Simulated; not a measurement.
# 1T-PtS₂ 3 layers from above and from the side

1T-PtS₂ 3 layers; a = 3.568 Å in the plane. This is the relaxed structure, by PBE with D3(BJ) dispersion.

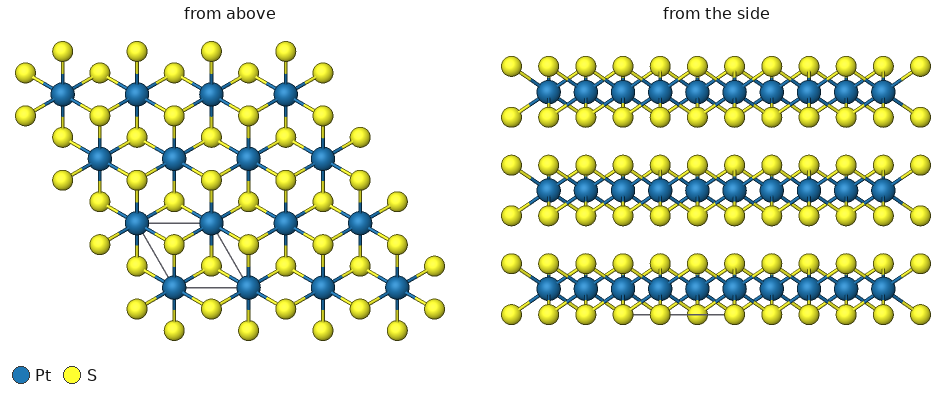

Three layers lie on one another. The gap between them, from the highest nuclei of one to the lowest of the next, measures 2.30 Å, and no bonds cross it. The closest atoms on its two sides are 3.09 Å apart. Each Pt has six S neighbours, 2.39–2.40 Å away, at the corners of a distorted octahedron. Seen from above, the upper and lower neighbours of Pt show at different places, turned by about 60°, which tells the octahedron from a prism.

The run (cell relaxation, PBE-D3(BJ), PtS2, 9 atoms, k-mesh 12×12×1, cutoff 420 eV) took 2.4 min on 4 threads of AMD EPYC (Zen 3), shared host.
